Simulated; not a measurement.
**Run report: MgSe, single-point calculation**

The run: single-point calculation of MgSe (2 atoms in the cell). Method and program: DFT, PBEsol, all-electron LAPW, no spin polarisation.

Figures and captions count atoms from 1; the log counts them from 0 in places.

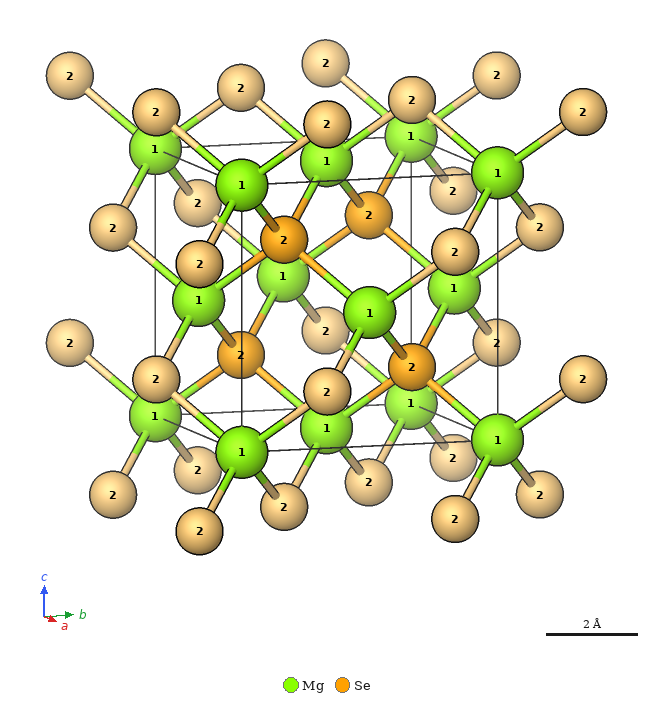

**Figure 1.** The structure (ball-and-stick view of the cell 4 times as large as that of the calculation, set on its symmetry axes, seen slightly off an axis; neighbours outside the cell are drawn fainter; atoms are numbered from 1 in the order of the input). An atom can appear more than once, as a periodic image.

Input:
```yaml
crystal:
  lattice:
    - [0.0, 2.9689276942, 2.9689276942]
    - [2.9689276942, 0.0, 2.9689276942]
    - [2.9689276942, 2.9689276942, 0.0]
  atoms:
    - { symbol: Mg, position: [0.0, 0.0, 0.0] }
    - { symbol: Se, position: [0.75, 0.75, 0.75] }
kpoints:
  mp_grid: { grid: [9, 9, 9], shift: [0.5, 0.5, 0.5] }
  band_path:
    path:
      - [0.0, 0.0, 0.0]
      - [-0.5, -0.5, 0.0]
      - [-0.375, -0.375, 0.25]
      - [-0.375, 0.0, 0.375]
      - [0.0, 0.0, 0.0]
      - [0.0, 0.0, 0.5]
      - [-0.5, -0.25, 0.25]
      - [-0.5, -0.5, 0.0]
    npoints: 14
scf:
  occupations: { method: fermi_dirac, width: 0.02 }
hamiltonian:
  xc: pbesol
  pseudopotentials: { kind: all_electron, lapw: { basis_error: 0.0005 } }
output:
  forces: true
  stress: true
  eigenvalues: true
  populations: true
```

Machine: 1 thread of Arm Neoverse V1, 112 GiB of memory available, shared host.

Run as:
```bash
dft run input.yaml --threads 1 --pin off --max-ram 2048MiB --backend cpu --events-out ev --progress --plain --runs-dir out
```

What the program printed:
```
Warning: crystal.symmetry: narrowed to the stabiliser of the k-point mesh — unitary ops 24 → 6; excluded 18 operations that carry a point of the 9×9×9 mesh (shift [0.5, 0.5, 0.5]) off the mesh (the run samples exactly the mesh kpoints.mp_grid names, as under crystal.symmetry.detect: false, and its converged state has the mesh's symmetry, not the crystal's; ε∞, the Born charges and the force constants of a linear response (`dielectric:` by the response, `phonons.method: dfpt`) are averaged over those of the crystal's operations that the state keeps within a tolerance, where `mesh_tensors`, `unaveraged_element` or `gamma_mean_max_change_ev_ang2` stands beside them; a row that `dielectric.field_direction` solves alone is averaged likewise, with nothing beside; a Γ-centred mesh of equal divisions is mapped onto itself by every operation and keeps the whole group, as does a half-shifted one under kpoints.further_shifts: images)
Mg: projections on atomic orbitals take those of the free atom 1s2 2s2 2p6 3s2, of charge +0.00 (hamiltonian.pseudopotentials.projection_atoms)
Se: projections on atomic orbitals take those of the free atom 1s2 2s2 2p6 3s2 3p6 3d10 4s2 4p4, of charge +0.00 (hamiltonian.pseudopotentials.projection_atoms)
LAPW: plane waves up to 8.047 Å⁻¹, error target 5.0e-4 eV per atom; small_component_spin mean_spin; Mg in spheres of 1.219 Å, 10 of its electrons in bands, Dirac shells []; Se in spheres of 1.352 Å, 24 of its electrons in bands, Dirac shells [] (how accurate: hamiltonian.pseudopotentials.lapw.basis_error, Limitations)
Engine: dft, aarch64-unknown-linux-gnu
Pseudopotentials: kind: all_electron
Pseudopotential: Mg, LAPW, valence charge 10, lapw/all_electron/scalar/gaussian/Mg, Koelling and Harmon's equation, gaussian nucleus
Pseudopotential: Se, LAPW, valence charge 24, lapw/all_electron/scalar/gaussian/Se, Koelling and Harmon's equation, gaussian nucleus
Functional definition: PBEsol
  exchange = pbesol_x
  correlation = pbesol_c
Crystal: 2 atoms, lattice volume = 52.339 Å³
Basis set: ecut = 246.7249046403642 eV, 459 PW (Γ), exchange–correlation at level 2
Bands: 21, of which v1, the nominal top of the filled ones, is band 17 counted from 1 (16 counted from 0)
Symmetry: 6 space group operations
k-points: 85 of 729 (time reversal used)
Non-local potential: Mg, projectors of the file, none
Non-local potential: Se, projectors of the file, none
Initial density: superposition of atomic densities (chi_scale 0.1, normalization cell, long waves kept (reshape's long-wave potential 0.00 eV rms))
Initial wavefunctions: plane waves of lowest kinetic energy (no species holds an atomic orbital)
Functional: x = pbesol(κ = 0.804, μ = 0.12345679012345678), c = pbesol(β = 0.046)
iter 1 solved again at ethr=2.90e-3 eV; its pass at ethr=1.00e-1 eV (dr2=9.85e-1 eV) is discarded
SCF iter   1: F=—  HF=-71523.214516 eV  |F-HF|=—  |Δ(HF+E_count)|=         —  Δρ=3.05e-2  dr2=9.85e-1  ethr=2.90e-3  ⟨swp⟩=2.0  Hψ=11587  notcnv=0
preconditioner: auto → none  [insulator: Δε(μ)=3.258 eV  Ē_g=11.103 eV  σ=0.020 eV  W_gap=1.00  n_scr=14 (ndim 8)  ℏωp=14.5 eV  f_vac=0.098  D(μ)=0.00/eV (n_scr^D=0)  ε∞_Penn≈2.7]
iter 2 solved again at ethr=9.08e-5 eV; its pass at ethr=2.90e-3 eV (dr2=3.09e-2 eV) is discarded
SCF iter   2: F=—  HF=-71522.887518 eV  |F-HF|=—  |Δ(HF+E_count)|=   3.27e-1  Δρ=8.00e-3  dr2=3.08e-2  ethr=9.08e-5  ⟨swp⟩=2.3  Hψ=9461  notcnv=0
SCF iter   3: F=—  HF=-71522.881047 eV  |F-HF|=—  |Δ(HF+E_count)|=         —  Δρ=3.93e-3  dr2=1.02e-2  ethr=9.07e-5  ⟨swp⟩=2.0  Hψ=5440  notcnv=0
the basis was enlarged: its passes take 143.3 KiB over the memory plan, 1 of 1 planned eigensolver slots
SCF iter   4: F=—  HF=-71522.881634 eV  |F-HF|=—  |Δ(HF+E_count)|=   5.87e-4  Δρ=7.29e-4  dr2=2.27e-4  ethr=3.01e-5  ⟨swp⟩=2.0  Hψ=5440  notcnv=0
SCF iter   5: F=—  HF=-71522.881652 eV  |F-HF|=—  |Δ(HF+E_count)|=   1.74e-5  Δρ=8.44e-5  dr2=2.65e-6  ethr=6.69e-7  ⟨swp⟩=2.1  Hψ=5112  notcnv=0
SCF iter   6: F=—  HF=-71522.881657 eV  |F-HF|=—  |Δ(HF+E_count)|=   5.22e-6  Δρ=1.64e-5  dr2=8.20e-8  ethr=7.80e-9  ⟨swp⟩=3.0  Hψ=5368  notcnv=0
SCF iter   7: F=-71522.881657 eV  HF=-71522.881657 eV  |F-HF|=1.38e-9  |Δ(HF+E_count)|=   9.06e-8  Δρ=2.03e-6  dr2=1.69e-9  ethr=2.41e-10  ⟨swp⟩=3.0  Hψ=5438  notcnv=0
SCF 1 converged in 7 iterations: F = -71522.881657 eV  dr2 = 1.69e-9
```

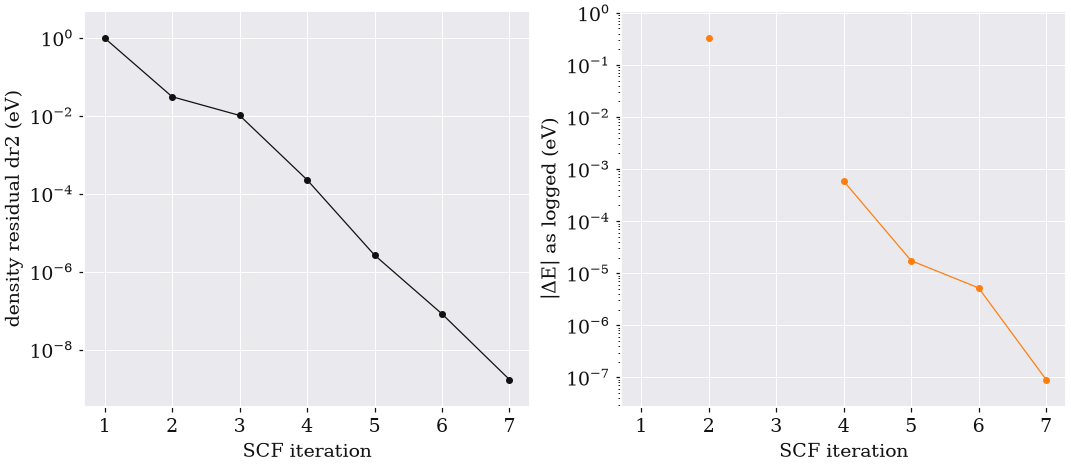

**Figure 2.** Convergence of the self-consistent field: density residual dr2 and size of the energy change against the SCF iteration. The residual falls at every step.

```
NSCF: frozen V_eff on 99 k-points
SCF converged after 7 iterations
Free energy (F): -71522.881657 eV
Harris-Foulkes:  -71522.881657 eV  (|F-HF|=1.38e-9)
Internal energy: -71522.881657 eV  (E = F + TS)
E sigma→0 (E₀):  -71522.881657 eV
Fermi energy:    5.640291 eV
--- Per-component energies (eV) ---
  E_band       = -2016.620273
  E_kinetic    = 73088.142508
  E_xc         = -2786.642602
  E_electrostatic = -141824.381563  (all electrons and nuclei)
  E_smearing   = -0.000000  (= −TS)
  E_closure    = 0.000000  (closes the sum)
  E_atoms      = -71514.898091  (free atoms, spherical and without spin; not in F)
  Σ components = -71522.881657   (vs F -71522.881657, Δ=0.00e0)
  Basis errors (estimates in eV, not in F): energy 2.3e-4 per atom: plane waves 2.1e-4 (1.2e-4 summed), levels above the bands 4.2e-153, relativity 1.3e-8, radial functions 2.4e-5, core shells 2.0e-11; eigenvalues (radial functions only) 1.3e-6; not estimated: angular momenta, meshes, grids; target (lapw.basis_error) 5.0e-4; muffin-tin radii Mg 1.219 Å, Se 1.352 Å
--- Forces (eV/Å), atoms counted from 1 ---
  atom   1  Mg     0.00001515     0.00001515     0.00001515
  atom   2  Se    -0.00001517    -0.00001517    -0.00001517
  max |Σ_I F_I| component: 1.36e-8 eV/Å
--- Stress (GPa, compression-positive) ---
       -0.031536      -0.000218      -0.000218
       -0.000218      -0.031536      -0.000218
       -0.000218      -0.000218      -0.031536
  P = ⅓ Tr σ = -0.0315 GPa (-0.315 kbar)
--- Band table (eV; the first three rows and the last of 85) ---
  k-point 0: bands = ["-201.1845", "-140.8493", "-140.8493", "-140.8493", "-69.7333", "-41.2922", "-41.2922", "-41.2922", "-41.2876", "-41.2876", "-36.6814", "-36.6813", "-36.6813", "-7.3525", "4.0776", "4.2639", "4.2639", "6.9911", "11.3048", "11.3952", "11.3952"]
  k-point 1: bands = ["-201.1845", "-140.8493", "-140.8493", "-140.8493", "-69.7333", "-41.2921", "-41.2921", "-41.2921", "-41.2876", "-41.2876", "-36.6817", "-36.6814", "-36.6814", "-7.2754", "3.3763", "4.1020", "4.2454", "7.7097", "11.0859", "11.5279", "11.6616"]
  k-point 2: bands = ["-201.1845", "-140.8493", "-140.8493", "-140.8493", "-69.7333", "-41.2921", "-41.2921", "-41.2920", "-41.2876", "-41.2876", "-36.6822", "-36.6815", "-36.6815", "-7.1085", "2.3435", "3.9393", "4.1396", "8.4526", "11.1923", "11.6197", "11.6632"]
  k-point 84: bands = ["-201.1845", "-140.8493", "-140.8493", "-140.8493", "-69.7333", "-41.2920", "-41.2920", "-41.2918", "-41.2876", "-41.2876", "-36.6832", "-36.6817", "-36.6817", "-6.7997", "1.0237", "3.9081", "3.9081", "8.4237", "11.1488", "11.1488", "12.3031"]
--- Löwdin populations: 2 sites ---
  site symbol       q [e]
     0     Mg     10.6194
     1     Se     35.2439
  spilling = 0.002972 (of n_electrons = 46.000000)
```

File populations.tsv:
```
# site	symbol	l	j	q
# orbitals = lowdin
# n_electrons = 46.000000
# spilling = 0.002972
# projection_atom_Mg: 1s2 2s2 2p6 3s2
# projection_atom_Se: 1s2 2s2 2p6 3s2 3p6 3d10 4s2 4p4
0	Mg	0_1S	-	1.999945
0	Mg	0_2S	-	1.994456
0	Mg	0_3S	-	0.625420
0	Mg	1_2P	-	5.999618
1	Se	0_1S	-	1.999997
1	Se	0_2S	-	1.999869
1	Se	0_3S	-	1.997275
1	Se	0_4S	-	1.866373
1	Se	1_2P	-	5.999997
1	Se	1_3P	-	5.999515
1	Se	1_4P	-	5.381073
1	Se	2_3D	-	9.999766
```

Key numbers:

```csv
quantity,value
outcome,converged
space group (tolerance 0.01 Å),F-43m (216)
electrons in bands (core shells apart),34
free energy,−71522.8817 eV
Fermi energy,5.640 eV
gap on the k-point mesh,2.73 eV
pressure,−0.03 GPa
largest force (length of the vector),under 0.001 eV/Å
wall time,47 s
peak memory,0.37 GiB
```

Remarks:

Settings chosen away from the usual ones: kpoints.mp_grid.shift = [0.5, 0.5, 0.5]. The program warns: the k-point mesh lowers the symmetry that the run can use.
